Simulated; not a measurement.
# Layer-resolved density of states of 1T-CdF₂ monolayer

The density of states of 1T-CdF₂ monolayer, projected onto the atoms of each layer (PBE-D3(BJ), 18 × 18 k-points in the plane). Symbols along the top name the layers, the dashed line is the valence edge. The brightest or darkest 1 % of values share one colour.

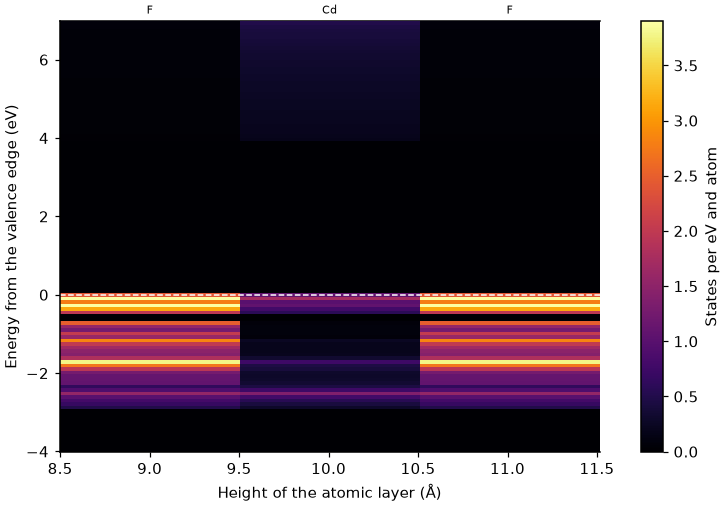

On this mesh of k-points the gap is 3.88 eV, and no layer has states in it. In the top 1 eV of the valence band the F layers at 9.0 and 11.0 Å have the most states per atom (2.19 per eV), in the lowest 1 eV of the conduction band the Cd layer at 10.0 Å (0.20). Whether such a sheet can be made isn't tested here.

Values given without a source come from calculations.

The run (SCF, bands and DOS, PBE-D3(BJ), CdF2, 3 atoms, k-mesh 18×18×1, cutoff 420 eV) took 13 s on 2 threads of Intel Xeon Platinum 8375C at 2.90GHz (Ice Lake), shared host.
